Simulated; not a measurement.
# Formation energy of Pb_Al in AlN

Pb on an Al site (Pb_Al) in AlN (F4̄3m), in a supercell of 54 atoms, by r²SCAN. Formation energies are given with chemical potentials of the pure elements. For Al that is the Al-rich limit. Other conditions shift all charge states alike, by an amount that depends on the compounds of Pb too. Each straight piece belongs to one charge state, whose charge is the slope; dots mark the transition levels.

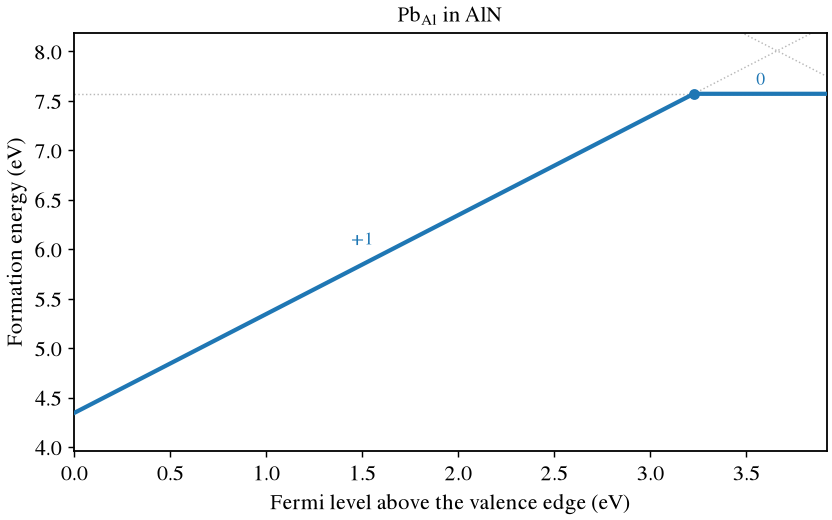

As the Fermi level rises through the gap, the lowest state goes +1 → 0. The transition level is ε(+1/0) = 3.23 eV, counted from the valence edge. ε(0/−1) lies less than 0.2 eV outside the gap, too little to rule it out inside.

| charge state | formation energy at the valence edge (eV) | at the conduction edge (eV) |
| --- | --- | --- |
| +1 | 4.34 | 8.26 |
| 0 | 7.57 | 7.57 |
| −1 | 11.66 | 7.75 |

Charge states from +1 to −1 were run. Charged states carry corrections for the periodic images and the potential's zero, of up to 0.75 eV. The gap is 3.92 eV in r²SCAN, as a rule still less than the measured one. The chemical potential of Pb is that of the pure element; where a compound with the host's elements holds it more firmly, the true limit is lower, which raises all these energies alike and leaves the levels alone. The host's structure is taken as given; whether AlN has it at room conditions isn't tested.

Values given without a source come from calculations.

Wall times in the study that this comes from, which may hold more runs than are used here, all on 4 threads of Arm Neoverse V1, shared host:

| run | level | formula | atoms | charge | k-mesh | cutoff | runs | wall time |
| --- | --- | --- | --- | --- | --- | --- | --- | --- |
| relaxation of atoms | r2SCAN | Al26PbN27 | 54 | -1 | 1×1×1 | 500 eV | 1 | 81 s |
| relaxation of atoms | r2SCAN, spin-polarised | Al26PbN27 | 54 | 0 | 1×1×1 | 500 eV | 1 | 2.1 min |
| relaxation of atoms | r2SCAN | Al26PbN27 | 54 | +1 | 1×1×1 | 500 eV | 1 | 50 s |
| relaxation of atoms | r2SCAN, spin-polarised | Al26PbN27 | 54 | +1 | 1×1×1 | 500 eV | 1 | 5.4 min |
| relaxation of atoms and bands | r2SCAN | AlN | 2 | 0 | 3×3×3 | 500 eV | 1 | 2.2 s |
| SCF, from a saved state | r2SCAN | Al26PbN27 | 54 | -1 | 2×2×2 | 500 eV | 1 | 50 s |
| SCF, from a saved state | r2SCAN, spin-polarised | Al26PbN27 | 54 | 0 | 2×2×2 | 500 eV | 3 | 1.8 to 2 min each |
| SCF and fields at the nuclei, from a saved state | r2SCAN, spin-polarised | Al26PbN27 | 54 | 0 | 2×2×2 | 500 eV | 1 | 2.1 min |
| SCF, from a saved state | r2SCAN | Al26PbN27 | 54 | +1 | 2×2×2 | 500 eV | 1 | 51 s |
| SCF and fields at the nuclei, from a saved state | r2SCAN, spin-polarised | Al26PbN27 | 54 | +1 | 2×2×2 | 500 eV | 1 | 2 min |
| SCF and bands | r2SCAN | AlN | 2 | 0 | 6×6×6 | 500 eV | 1 | 1.6 s |
| place-levels (post-processing) | r2SCAN | Al26PbN27 | 54 | 0 | – | – | 1 | 0.44 s |

Each time is that of one step. Some steps read the files of earlier runs, which need not all be listed here.
